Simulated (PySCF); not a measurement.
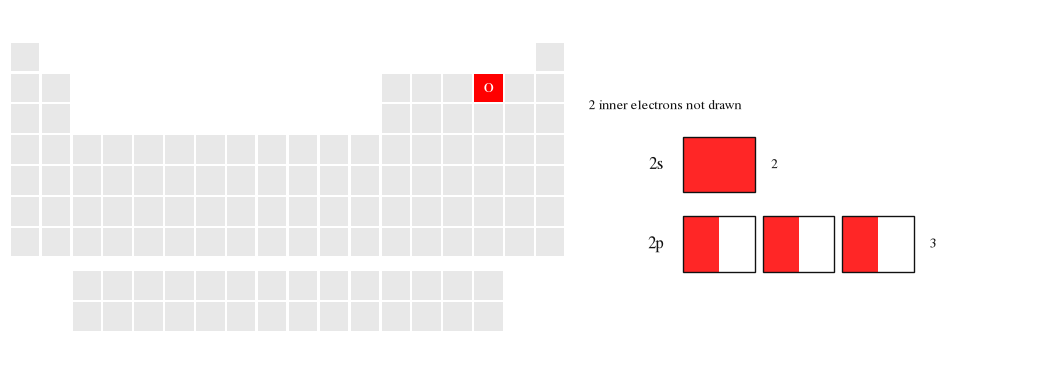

**Figure 1.** Left, the place of oxygen in the periodic table; right, the outer shells of the nominal configuration: a box for each of the 2l + 1 orbitals, shaded by the share of the shell that is filled, with the electron count at the right.

## Atomic calculation, with input and output: O⁺

- system: O⁺, configuration 1s2 2s2 2p3, multiplicity 4.
- method: unrestricted PBE0, x2c-TZVPall, spin-free X2C-1e, Gaussian nucleus (PySCF)

## The input
```python
from pyscf import gto, scf, dft, mp, cc
import basis_set_exchange as bse
mol = gto.M(atom="O 0 0 0", charge=1, spin=3, symmetry="D2h",
            basis=gto.basis.parse(bse.get_basis("x2c-TZVPall", elements=["O"], fmt="nwchem", header=False)),
            nucmod="G")
mf = dft.UKS(mol, xc="PBE0").sfx2c1e()
mf.irrep_nelec = {'Ag': (2, 2), 'B1u': (1, 0), 'B2u': (1, 0), 'B3u': (1, 0)}
mf.kernel()
```

The script is an equivalent of what the driver set up; the driver computed the properties (radii, ⟨L²⟩, response) afterwards. It also set what the script leaves out: max_cycle = 2, guess = minao. It held the occupations shell by shell, which the script's counts by irreducible representation don't always enforce.

Hardware: 1 thread of Arm Neoverse N1, 23 GiB of memory available, shared host.

Launched within a batch (the task file carries these settings):
```bash
OMP_NUM_THREADS=1 python <driver script> TASK.json OUT
```

## Log (extracts)
```
damping factor = 0
level_shift factor = 0
DIIS = <class 'pyscf.scf.diis.CDIIS'>
diis_start_cycle = 1
diis_space = 10
diis_damp = 0
SCF conv_tol = 1e-09
SCF conv_tol_grad = None
number electrons alpha = 5  beta = 2
irrep_nelec {'Ag': (2, 2), 'B1g': (0, 0), 'B2g': (0, 0), 'B3g': (0, 0), 'Au': (0, 0), 'B1u': (1, 0), 'B2u': (1, 0), 'B3u': (1, 0)}
XC functionals = PBE0
    C. Adamo and V. Barone.,  J. Chem. Phys. 110, 6158 (1999)
    M. Ernzerhof and G. E. Scuseria.,  J. Chem. Phys. 110, 5029 (1999)
alpha HOMO (B1u) = -0.355014970718359  LUMO (Ag) = 0.342568653362306

WARN: HOMO -0.355014970718359 >= LUMO -0.355014970732064

cycle= 1 E= -74.4448936061629  delta_E= 0.444  |g|= 0.497  |ddm|= 0.661
alpha HOMO (B1u) = -1.24656650099674  LUMO (Ag) = -0.107292550939839
  HOMO = -1.246566501  LUMO = -0.874662897564  gap/eV = 10.12001
cycle= 2 E= -74.5462744340577  delta_E= -0.101  |g|= 0.25  |ddm|= 0.457
SCF not converged.
SCF energy = -74.5462744340577 after 2 cycles  <S^2> = 3.750544  2S+1 = 4.000272
```

## What the run reported

- outcome: not converged
- total energy: −74.546274 hartree
- ⟨S²⟩: 3.751
- SCF iterations: 2

## Diagnosis

One thing in this input was made wrong on purpose: too few SCF iterations. The run did not meet its convergence test in 2 iterations, so its last values are not results.

Run time: the PySCF run behind this lasted 0.12 s of wall time on one thread of Arm Neoverse N1. The machine was shared, so the time is rough. Work shared with other runs, such as the integrals, isn't counted.
